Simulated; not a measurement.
**The 2H-MoS2 bilayer (2H stacking) between two gates**

Aim: screening and gap of the neutral 2H-MoS2 bilayer (2H stacking) between oppositely charged gates.

Program: an electronic-structure code. Level of theory: plane-wave DFT, PBE-D3(BJ), built-in PAW (set soft_1); PAW set soft_1, in the first sound run; inputs show where later runs differ. Results are calculated unless marked as measured.

## (1) Set-up

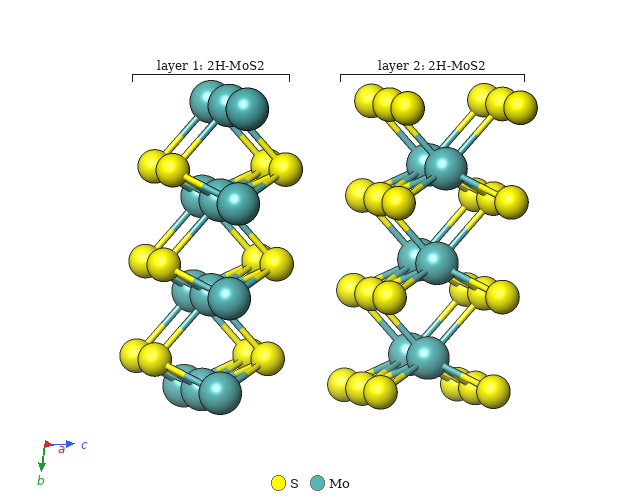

The cell as given, from the side, with the c axis across the page (sulfur yellow, molybdenum teal). 2×3×1 cells are drawn. Bonds to atoms that aren't drawn are left out. Some periodic images of atoms are drawn too.

The cell holds 6 atoms: 4 S and 2 Mo. Its edges and angles: a = 3.180 Å, b = 3.180 Å, c = 50.025 Å, α = 90.0°, β = 90.0°, γ = 120.0°. Regions: layer 1: 2H-MoS2, 3 atoms (2 S and 1 Mo); layer 2: 2H-MoS2, 3 atoms (2 S and 1 Mo). Vacuum lies along c.

## (2) Relaxation

The starting cell is a guess, so the in-plane lattice and the atoms are relaxed first, with the slab cut off from its images along the normal.

Input file input.yaml:

```yaml
crystal:
  lattice:
    - [3.18, 0.0, 0.0]
    - [-1.59, 2.753960784, 0.0]
    - [0.0, 0.0, 50.0251954735]
  atoms:
    - { symbol: S, position: [0.3333333333, 0.6666666667, 0.4047960195] }
    - { symbol: Mo, position: [0.0, 0.0, 0.4374055646] }
    - { symbol: S, position: [0.3333333333, 0.6666666667, 0.4700151097] }
    - { symbol: S, position: [0.0, 0.0, 0.5299848903] }
    - { symbol: Mo, position: [0.3333333333, 0.6666666667, 0.5625944354] }
    - { symbol: S, position: [0.0, 0.0, 0.5952039805] }
  periodic: [true, true, false]
kpoints:
  mp_grid: { grid: [12, 12, 1] }
hamiltonian:
  xc: pbe
  dispersion: d3bj
  pseudopotentials: { kind: paw, paw: { folder: soft_1 } }
scf:
  occupations: { method: fermi_dirac, width: 0.05 }
  convergence: { dr2_threshold: 1.0e-09 }
relax:
  f_tol: 0.004
  max_steps: 90
  cell: {}
output:
  write_potential: true
  write_density: true
  volumetric_format: npy
```

On the command line:

```
dft run input.yaml --threads 4 --pin off --max-ram 8192MiB --backend cpu --events-out ev --progress --plain --runs-dir out
```

Numbers of over 12 decimals in the logs are rounded to 6 here.

Log:

```text
Warning: relax.cell: scf.convergence.dr2_threshold = 1e-9 eV is looser than the 1.57383960415e-10 eV advised for a relaxation that steers and ends on the stress (1e-10 eV for each atom of the cell: 6, times the square of relax.cell.stress_2d_tol = 0.05 N/m over 19.5 Å (the atoms' height at the walk's start and 5 Å past either face), 2.561e-2 GPa, over a crystal's default 0.05). What an SCF threshold leaves in a stress goes as its square root, and in the free energy as the threshold itself, and one threshold admits the most on a small cell: [figures from the program's tests cut] Set scf.convergence.dr2_threshold to 1.57383960415e-10 eV or tighter. [rest of the remark cut]
Engine: dft, aarch64-unknown-linux-gnu
Pseudopotentials: kind: paw
Pseudopotential: S, paw, valence charge 6, recommended cutoff 420 eV (normal), soft_1/S.paw
Pseudopotential: Mo, paw, valence charge 14, recommended cutoff 420 eV (normal), soft_1/Mo.paw
Functional definition: PBE
  parameter kappa = 0.804
  parameter beta = 0.066725
  exchange = pbe_x(kappa = kappa, mu = beta*pi^2/3)
  correlation = pbe_c(beta = beta)
Crystal: 6 atoms, lattice volume = 438.100 Å³
Basis set: ecut = 420 eV, 8603 PW (Γ), exchange–correlation on 48×48×720 points (8 copies of the dense FFT grid, shifted against one another)
Bands: 32, of which v1, the nominal top of the filled ones, is band 26 counted from 1 (25 counted from 0)
Symmetry: 12 space group operations
Space group: P-3m1 (ITA 164), of the structure as read, at distance tolerance 7.6e-5 Å
k-points: 19 of 144
Non-local potential: S, projectors of the file, l = 0: 2, l = 1: 2, l = 2: 1
Non-local potential: Mo, projectors of the file, l = 0: 3, l = 1: 2, l = 2: 2, l = 3: 1
PAW form: soft (Blöchl's): semilocal exchange-correlation on the pseudo side does not see the compensation charge
PAW one-centre angular grid: S, 110 points (default); XC on 64 Gauss nodes
PAW one-centre angular grid: Mo, 590 points (default); XC on 64 Gauss nodes
Initial density: superposition of atomic densities (neutral atoms: chi_scale 0, normalization atom)
Initial wavefunctions: pseudopotential atomic-orbital guess
Functional: x = pbe(κ = 0.804, μ = 0.219515), c = pbe(β = 0.066725)
SCF iter   1: F=—  HF=-13530.761669 eV  |F-HF|=—  |Δ(HF+E_count)|=         —  Δρ=4.51e-2  dr2=1.47e1  ethr=3.10e-3  ⟨swp⟩=18.1  Hψ=5139  notcnv=0
preconditioner: auto → Resta (q_TF=auto, 1.913 Å⁻¹)  ε∞=2.6  [insulator: Δε(μ)=1.253 eV  Ē_g=8.381 eV  σ=0.050 eV  W_gap=1.00  n_scr=30 (ndim 8)  ℏωp=10.6 eV  f_vac=0.730  D(μ)=0.00/eV (n_scr^D=0)  ε∞_Penn≈2.6  vacuum switching on, ρ_ref=5.1e-3 e/Å³]
SCF iter   2: F=—  HF=-13529.891990 eV  |F-HF|=—  |Δ(HF+E_count)|=   8.70e-1  Δρ=3.70e-2  dr2=1.86e1  ethr=3.10e-3  ⟨swp⟩=4.9  Hψ=2060  notcnv=0  defer=13
SCF iter   3: F=—  HF=-13527.802387 eV  |F-HF|=—  |Δ(HF+E_count)|=    2.09e0  Δρ=1.25e-2  dr2=6.74e-1  ethr=3.10e-3  ⟨swp⟩=4.9  Hψ=1881  notcnv=0  defer=6
SCF iter   4: F=—  HF=-13527.663265 eV  |F-HF|=—  |Δ(HF+E_count)|=   1.39e-1  Δρ=3.06e-3  dr2=6.38e-2  ethr=1.30e-3  ⟨swp⟩=3.7  Hψ=1495  notcnv=0  defer=8
SCF iter   5: F=—  HF=-13527.660489 eV  |F-HF|=—  |Δ(HF+E_count)|=   2.78e-3  Δρ=8.71e-4  dr2=1.17e-2  ethr=1.23e-4  ⟨swp⟩=3.8  Hψ=1389  notcnv=0  defer=5
SCF iter   6: F=—  HF=-13527.660334 eV  |F-HF|=—  |Δ(HF+E_count)|=   1.55e-4  Δρ=6.28e-4  dr2=8.76e-3  ethr=2.26e-5  ⟨swp⟩=3.1  Hψ=1188  notcnv=0  defer=5
SCF iter   7: F=—  HF=-13527.659678 eV  |F-HF|=—  |Δ(HF+E_count)|=   6.56e-4  Δρ=2.86e-4  dr2=2.10e-3  ethr=1.68e-5  ⟨swp⟩=1.5  Hψ=672  notcnv=0  defer=5
SCF iter   8: F=—  HF=-13527.659643 eV  |F-HF|=—  |Δ(HF+E_count)|=   3.53e-5  Δρ=6.85e-5  dr2=8.18e-5  ethr=4.04e-6  ⟨swp⟩=2.5  Hψ=916  notcnv=0  defer=5
SCF iter   9: F=—  HF=-13527.659662 eV  |F-HF|=—  |Δ(HF+E_count)|=   1.88e-5  Δρ=2.96e-5  dr2=3.76e-6  ethr=1.57e-7  ⟨swp⟩=3.1  Hψ=1295  notcnv=0  defer=5
SCF iter  10: F=—  HF=-13527.659535 eV  |F-HF|=—  |Δ(HF+E_count)|=   1.27e-4  Δρ=1.11e-5  dr2=8.18e-7  ethr=7.23e-9  ⟨swp⟩=3.4  Hψ=1389  notcnv=0  defer=5
SCF iter  11: F=—  HF=-13527.659535 eV  |F-HF|=—  |Δ(HF+E_count)|=   3.56e-8  Δρ=3.08e-6  dr2=3.31e-7  ethr=1.57e-9  ⟨swp⟩=2.7  Hψ=1120  notcnv=0  defer=5
SCF iter  12: F=—  HF=-13527.659535 eV  |F-HF|=—  |Δ(HF+E_count)|=   2.94e-8  Δρ=5.41e-7  dr2=7.87e-9  ethr=6.36e-10  ⟨swp⟩=2.5  Hψ=936  notcnv=0  defer=5
SCF iter  13: F=—  HF=-13527.659535 eV  |F-HF|=—  |Δ(HF+E_count)|=   2.75e-9  Δρ=4.61e-7  dr2=4.70e-9  ethr=1.51e-11  ⟨swp⟩=3.8  Hψ=1447  notcnv=0  defer=5
SCF iter  14: F=—  HF=-13527.659535 eV  |F-HF|=—  |Δ(HF+E_count)|=  1.33e-10  Δρ=1.96e-7  dr2=1.86e-9  ethr=9.03e-12  ⟨swp⟩=2.3  Hψ=751  notcnv=0  defer=5
SCF iter  15: F=-13527.659535 eV  HF=-13527.659535 eV  |F-HF|=1.31e-10  |Δ(HF+E_count)|=  7.28e-12  Δρ=4.14e-8  dr2=1.35e-11  ethr=1.92e-12  ⟨swp⟩=12.4  Hψ=4762  notcnv=0
SCF 1 converged in 15 iterations: F = -13527.659535 eV  dr2 = 1.35e-11
  greatest PAW one-centre occupation: 0.999 electrons in one spin orbital (limit 2), on the Mo atom at site 4 (counted from 0), in its partial waves of l = 0
relax step   1: F+E_penalty+E_count = -13527.65953479 eV  Δ(F+E_penalty+E_count) = +0.000e0 eV  max|allowed force component| = 1.253e0 eV/Å  Δτ_max = 0.0000 Å  P = -7.657 N/m  Ω = 438.100 Å³  fix = [c, alpha, beta]  reactions: c +0.000 N/m  (15 SCF iters, accepted)
Crystal: 6 atoms, lattice volume = 436.798 Å³
Basis set: ecut = 420 eV, 8567 PW (Γ), exchange–correlation on 48×48×720 points (8 copies of the dense FFT grid, shifted against one another)
Initial density: handed on by an earlier stage of this run
Initial wavefunctions: those handed on with the density
iter 1 solved again at ethr=3.58e-4 eV; its pass at ethr=3.10e-3 eV (dr2=1.86e-1 eV) is discarded
SCF iter   1: F=—  HF=-13527.833821 eV  |F-HF|=—  |Δ(HF+E_count)|=         —  Δρ=6.97e-3  dr2=2.08e-1  ethr=3.58e-4  ⟨swp⟩=2.5  Hψ=5542  notcnv=0
eigensolver tolerance schedule calibrated: the retry pair's looser diagonalisation under-reported the residual by θ = 0.10 (0.11/decade); ethr = c·dr2/N_el runs at the constant in force after the calibration composes with the one it found (an armed cap, an earlier calibration), c = 8.0e-2
preconditioner: auto → Resta (q_TF=auto, 1.914 Å⁻¹)  ε∞=2.9  [insulator: Δε(μ)=0.909 eV  Ē_g=7.828 eV  σ=0.050 eV  W_gap=1.00  n_scr=30 (ndim 8)  ℏωp=10.7 eV  f_vac=0.744  D(μ)=0.00/eV (n_scr^D=0)  ε∞_Penn≈2.9  vacuum switching on, ρ_ref=4.4e-3 e/Å³]
SCF iter   2: F=—  HF=-13527.809964 eV  |F-HF|=—  |Δ(HF+E_count)|=   2.39e-2  Δρ=3.81e-3  dr2=9.74e-2  ethr=3.20e-4  ⟨swp⟩=4.7  Hψ=1342  notcnv=0  defer=2
[...]
SCF iter   4: F=—  HF=-13527.851143 eV  |F-HF|=—  |Δ(HF+E_count)|=   1.05e-2  Δρ=7.88e-4  dr2=4.24e-3  ethr=2.09e-4  ⟨swp⟩=3.9  Hψ=1097  notcnv=0  defer=5
SCF iter   5: F=—  HF=-13527.850469 eV  |F-HF|=—  |Δ(HF+E_count)|=   6.73e-4  Δρ=4.83e-4  dr2=1.57e-3  ethr=8.16e-6  ⟨swp⟩=4.1  Hψ=1453  notcnv=0  defer=2
SCF iter   6: F=—  HF=-13527.850374 eV  |F-HF|=—  |Δ(HF+E_count)|=   9.55e-5  Δρ=1.73e-4  dr2=2.05e-4  ethr=3.02e-6  ⟨swp⟩=2.7  Hψ=1048  notcnv=0  defer=2
SCF iter   7: F=—  HF=-13527.850369 eV  |F-HF|=—  |Δ(HF+E_count)|=   4.66e-6  Δρ=5.72e-5  dr2=2.02e-5  ethr=3.93e-7  ⟨swp⟩=2.9  Hψ=1198  notcnv=0  defer=2
SCF iter   8: F=—  HF=-13527.850354 eV  |F-HF|=—  |Δ(HF+E_count)|=   1.50e-5  Δρ=1.44e-5  dr2=9.95e-7  ethr=3.88e-8  ⟨swp⟩=3.4  Hψ=1313  notcnv=0  defer=2
SCF iter   9: F=—  HF=-13527.850230 eV  |F-HF|=—  |Δ(HF+E_count)|=   1.24e-4  Δρ=5.94e-6  dr2=2.58e-7  ethr=1.91e-9  ⟨swp⟩=3.5  Hψ=1522  notcnv=0  defer=2
SCF iter  10: F=—  HF=-13527.850230 eV  |F-HF|=—  |Δ(HF+E_count)|=   6.83e-8  Δρ=1.87e-6  dr2=2.29e-8  ethr=4.96e-10  ⟨swp⟩=3.2  Hψ=1285  notcnv=0  defer=2
SCF iter  11: F=-13527.850230 eV  HF=-13527.850230 eV  |F-HF|=3.82e-10  |Δ(HF+E_count)|=   7.37e-9  Δρ=3.65e-7  dr2=8.25e-10  ethr=1.92e-12  ⟨swp⟩=12.3  Hψ=6370  notcnv=0
SCF 3 converged in 11 iterations: F = -13527.850230 eV  dr2 = 8.25e-10
relax step   3: F+E_penalty+E_count = -13527.85023021 eV  Δ(F+E_penalty+E_count) = -5.365e-2 eV  max|allowed force component| = 2.166e-1 eV/Å  Δτ_max = 0.1801 Å  P = +0.282 N/m  Ω = 429.091 Å³  energy of the carried Pulay correction = +3.688e-4 eV  fix = [c, alpha, beta]  reactions: c +0.000 N/m  (11 SCF iters, accepted)
[...]
relax step   4: F+E_penalty+E_count = -13527.86813000 eV  Δ(F+E_penalty+E_count) = -1.790e-2 eV  max|allowed force component| = 3.013e-2 eV/Å  Δτ_max = 0.1463 Å  P = -0.105 N/m  Ω = 430.223 Å³  energy of the carried Pulay correction = +3.221e-4 eV  fix = [c, alpha, beta]  reactions: c -0.000 N/m  (11 SCF iters, accepted)
[...]
relax step   5: F+E_penalty+E_count = -13527.86934909 eV  Δ(F+E_penalty+E_count) = -1.219e-3 eV  max|allowed force component| = 5.729e-3 eV/Å  Δτ_max = 0.0306 Å  P = +0.011 N/m  Ω = 430.305 Å³  energy of the carried Pulay correction = +3.187e-4 eV  fix = [c, alpha, beta]  reactions: c +0.000 N/m  (10 SCF iters, accepted)
[...]
relax step   6: F+E_penalty+E_count = -13527.86938320 eV  Δ(F+E_penalty+E_count) = -3.411e-5 eV  max|allowed force component| = 6.592e-4 eV/Å  Δτ_max = 0.0055 Å  P = -0.010 N/m  Ω = 430.372 Å³  energy of the carried Pulay correction = +3.159e-4 eV  fix = [c, alpha, beta]  reactions: c -0.000 N/m  (9 SCF iters, accepted)
Initial wavefunctions: pseudopotential atomic-orbital guess (no wavefunctions were taken with the density)
iter 1 solved again at ethr=3.83e-7 eV; its pass at ethr=3.10e-3 eV (dr2=1.99e-4 eV) is discarded
SCF iter   1: F=—  HF=-13527.869169 eV  |F-HF|=—  |Δ(HF+E_count)|=         —  Δρ=1.27e-5  dr2=1.23e-7  ethr=3.83e-7  ⟨swp⟩=6.8  Hψ=8272  notcnv=0
eigensolver tolerance schedule: the retry pair's looser diagonalisation over-reported the residual by 1621.84 of it (diagonalisation noise at 0.25 of the residual, at the tolerance the schedule requests for it); recorded, not acted on — ethr = c·dr2/N_el stays at c = 1.0e-1
SCF iter   2: F=—  HF=-13527.869042 eV  |F-HF|=—  |Δ(HF+E_count)|=   1.26e-4  Δρ=5.88e-6  dr2=2.55e-8  ethr=2.36e-10  ⟨swp⟩=5.3  Hψ=2207  notcnv=0
SCF iter   3: F=—  HF=-13527.869042 eV  |F-HF|=—  |Δ(HF+E_count)|=   3.69e-8  Δρ=2.04e-6  dr2=6.97e-9  ethr=4.90e-11  ⟨swp⟩=3.5  Hψ=1347  notcnv=0
SCF iter   4: F=—  HF=-13527.869042 eV  |F-HF|=—  |Δ(HF+E_count)|=   6.52e-9  Δρ=9.84e-7  dr2=1.24e-8  ethr=1.34e-11  ⟨swp⟩=3.4  Hψ=1216  notcnv=0
SCF iter   5: F=-13527.869042 eV  HF=-13527.869042 eV  |F-HF|=1.38e-10  |Δ(HF+E_count)|=   1.46e-9  Δρ=2.16e-7  dr2=1.58e-10  ethr=1.92e-12  ⟨swp⟩=14.6  Hψ=6070  notcnv=0
SCF 7 converged in 5 iterations: F = -13527.869042 eV  dr2 = 1.58e-10
relax step   7: F+E_penalty+E_count = -13527.86904227 eV  Δ(F+E_penalty+E_count) = +3.409e-4 eV  max|allowed force component| = 6.580e-4 eV/Å  Δτ_max = 0.0000 Å  P = -0.008 N/m  Ω = 430.372 Å³  fix = [c, alpha, beta]  reactions: c -0.000 N/m  stress off target by 7.89e-3 N/m on what of the cell is left free  SCF on the basis re-selected at this cell (its energy is not comparable with the rows above)  (5 SCF iters)
basis re-selected at this cell: Δ(F+E_penalty+E_count) = +3.409e-4 eV, ΔP = +0.003 N/m vs the last step (what re-selecting the basis moved, of the pressure what is left beyond the Pulay correction that the steps carried, after the strain that the cell walked since its last selection, with what the two solves' SCF thresholds leave and, on support functions, any second-order correction that the steps lacked; it is no m [...]
SCF converged after 5 iterations
Free energy (F): -13527.869042 eV
Harris-Foulkes:  -13527.869042 eV  (|F-HF|=1.38e-10)
Internal energy: -13527.869042 eV  (E = F + TS)
E sigma→0 (E₀):  -13527.869042 eV
Entropy (-TS):   -0.000000 eV (-0.000 meV/atom)
Fermi energy:    -4.866215 eV
--- Per-component energies (eV) ---
  E_band       = -1152.410353
  E_kinetic    = 1269.755237
  E_local      = -252698.546025  (includes V_loc(G=0)·N_el)
  E_nonlocal   = 433.762397
  E_hartree    = 125485.909300
  E_xc         = -709.371371
  E_vxc        = -772.106146  (∫ρ·V_xc dr)
  E_paw        = -8857.260532  (= ΣΔE_a)
  E_vpaw       = -357.093529  (= ΣTr[D̂ρ^β])
  E_aug_tail   = 0.000089  (compensation charges beyond the density's cutoff)
  E_ewald      = 121550.133731
  E_disp       = -2.251868  (pairwise vdW)
  E_smearing   = -0.000000  (= −TS)
  E_closure    = -0.000000  (closes the sum)
  Σ components = -13527.869042   (vs F -13527.869042, Δ=0.00e0)
--- Forces (eV/Å), atoms counted from 1 ---
  atom   1  S      0.00000000    -0.00000000    -0.00000158
  atom   2  Mo    -0.00000000     0.00000000     0.00065799
  atom   3  S      0.00000000    -0.00000000    -0.00008018
  atom   4  S     -0.00000000     0.00000000     0.00008018
  atom   5  Mo     0.00000000     0.00000000    -0.00065799
  atom   6  S     -0.00000000     0.00000000     0.00000158
  max |Σ_I F_I| component: 6.94e-18 eV/Å
--- 2D stress c σ (N/m, compression-positive) ---
       -0.007887      -0.000000      -0.000000
       -0.000000      -0.007887      -0.000000
       -0.000000      -0.000000      -0.000000
  P = ½ c Tr σ = -0.0079 N/m
--- Band table (eV; the first three rows and the last of 19) ---
  k-point 0: bands = [... 22 lower, -7.3620, -7.2072, -6.1877, -5.4250, -3.1041, -3.1041, -3.0804, -3.0804, ... 2 higher]
  k-point 1: bands = [... 22 lower, -7.2346, -6.8489, -6.2021, -5.5771, -3.2222, -3.2081, -3.1302, -3.0771, ... 2 higher]
  k-point 2: bands = [... 22 lower, -7.2086, -6.7953, -6.3406, -6.0680, -3.6763, -3.4501, -3.3216, -3.3087, ... 2 higher]
  k-point 18: bands = [... 22 lower, -8.0705, -8.0705, -5.9822, -5.8824, -4.1397, -4.1397, -3.2099, -2.6208, ... 2 higher]
  the weakly bound empty levels are not read free of the cell's end (no_gap_told)
--- Relaxed structure (6 steps of the walk, 6 accepted, 1 SCFs on fresh bases) ---
  F+E_penalty+E_count = -13527.86904227 eV   max|allowed force component| = 6.580e-4 eV/Å   (the final SCF, on the basis selected at the relaxed cell)
  cell:  # Å, volume = 430.3722 Å³
    - [3.151827, 0.0, 0]
    - [-1.575914, 2.729562, 0]
    - [0, 0, 50.0251954735]
  atoms:
    - { symbol: S, position: [0.333333, 0.666667, 0.408095] }
    - { symbol: Mo, position: [9.25185853962002e-18, -5.088522196306342e-17, 0.439431] }
    - { symbol: S, position: [0.333333, 0.666667, 0.470736] }
    - { symbol: S, position: [9.25185853962003e-18, -5.08852219630634e-17, 0.529264] }
    - { symbol: Mo, position: [0.333333, 0.666667, 0.560569] }
    - { symbol: S, position: [9.251858539620023e-18, -5.08852219630634e-17, 0.591905] }
```

It took 32 s on 4 threads of Arm Neoverse V2, shared host; peak memory 0.9 GiB; 2.1 min of CPU time.

Relaxation path:

```
step  energy less that of the first step (eV)  largest force component (eV/Å)  volume (Å³)
   1                                   0.0000                          1.2531       438.10
   2                                  -0.1370                          0.8123       436.80
   3                                  -0.1907                          0.2166       429.09
   4                                  -0.2086                          0.0301       430.22
   5                                  -0.2098                          0.0057       430.31
   6                                  -0.2098                          0.0007       430.37
  7*                                  -0.2095                          0.0007       430.37
```

Relaxation steps marked * repeat the geometry before them on a plane-wave basis chosen anew for their cell, so energy and pressure can jump there.

Forces are held to the 12 operations that the run works with; a distortion that breaks them can't arise in this run.

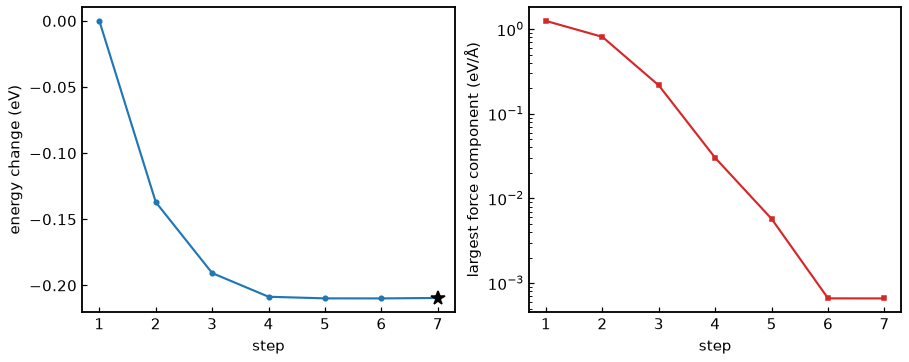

Energy and largest force along the relaxation. Stars mark steps on a basis chosen anew.

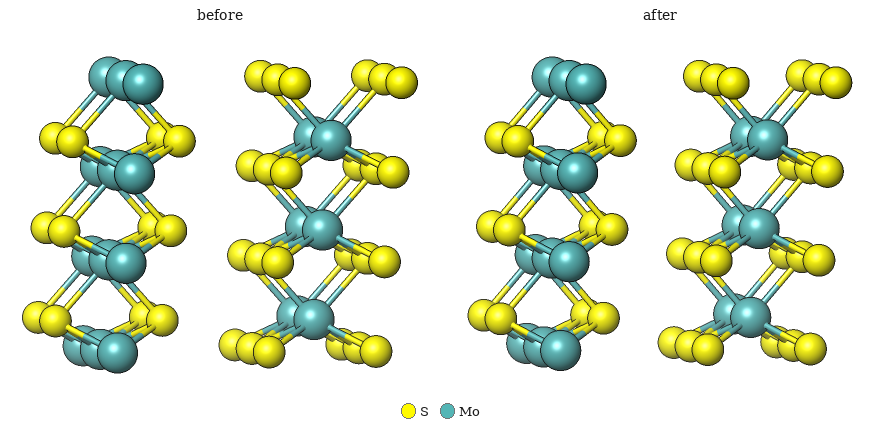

Before and after, at one scale. Bonds to atoms that aren't drawn are left out.

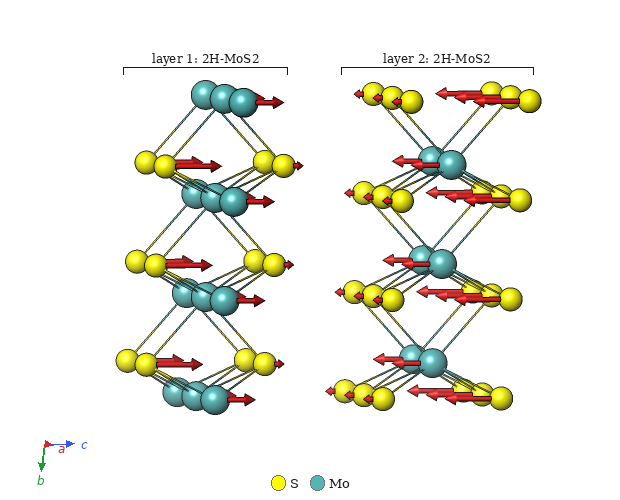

Displacements in the relaxation, exaggerated, measured against the changing cell; the longest in the cell stands for 0.17 Å. Bonds to atoms that aren't drawn are left out. 2×3×1 cells are drawn. Some periodic images of atoms are drawn too.

```
cell as run  before  after  change
      a (Å)   3.180  3.152  -0.9 %
      b (Å)   3.180  3.152  -0.9 %
```

The atoms that moved most (Å, along periodic axes as changes of fractional coordinates times the final cell, across vacuum about the mean position):

```
atom     dx     dy      dz  length
  S1  0.000  0.000   0.165   0.165
  S6  0.000  0.000  -0.165   0.165
 Mo2  0.000  0.000   0.101   0.101
 Mo5  0.000  0.000  -0.101   0.101
  S4  0.000  0.000  -0.036   0.036
  S3  0.000  0.000   0.036   0.036
```

The relaxed structure:

```xyz
6
Lattice="3.1518 0.0000 0.0000 -1.5759 2.7296 0.0000 0.0000 0.0000 50.0252" Properties=species:S:1:pos:R:3
S     0.0000    1.8197   20.4150
Mo    0.0000    0.0000   21.9826
S     0.0000    1.8197   23.5487
S     0.0000    0.0000   26.4765
Mo    0.0000    1.8197   28.0426
S     0.0000    0.0000   29.6102
```

The lattice constant a goes from 3.180 to 3.152 Å.

[end of part 1 of 3]

[Logs are printed without paths, hosts, clocks, repeated set-up lines and the standing remarks that a program may print on its own settings, such as how far it seeks lower states.]

[Hosts, paths, dates, database ids (printed as entryN), source tags and the programs' standing remarks are cut or masked in the printed files.]

[Maps of the electrostatic potential energy from the program leave out the sawtooth potential of an applied field or a dipole correction, so their vacuum need not be flat; planar profiles and work functions include it.]
